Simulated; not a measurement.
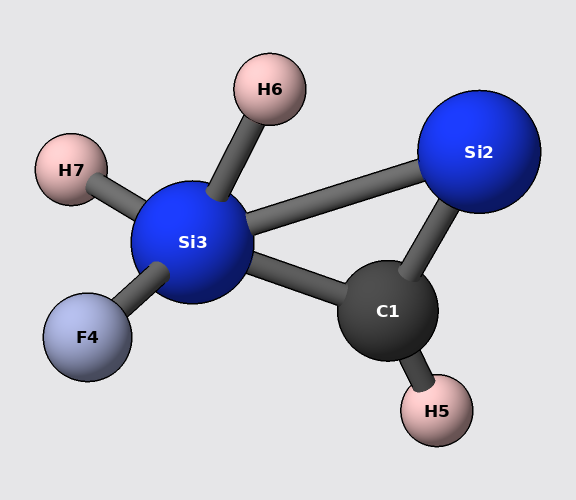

The questions are on Mulliken charges. The computed structure is the end point of a PBE0-D4/def2-TZVP optimisation. No frequency run is at hand to confirm it as a minimum. Properties computed with RKS PBE0-D4/def2-TZVP.

> Which atom carries the highest charge (most positive or least negative)?

Si3 (0.45 e).

> And the lowest?

C1 (−0.39 e).

Give the Mulliken charges atom by atom.

| atom | value (e) |
| --- | --- |
| C1 | −0.39 |
| Si2 | 0.08 |
| Si3 | 0.45 |
| F4 | −0.30 |
| H5 | 0.15 |
| H6 | 0.03 |
| H7 | −0.02 |

Mulliken values depend strongly on the basis set and can even reverse the polarity of a bond.

Cost: the PBE0-D4/def2-TZVP run behind this (7 atoms in its input) took 14 s of wall time on 2 threads of Intel Xeon Platinum 8488C. The host was shared, and the program was a development build.
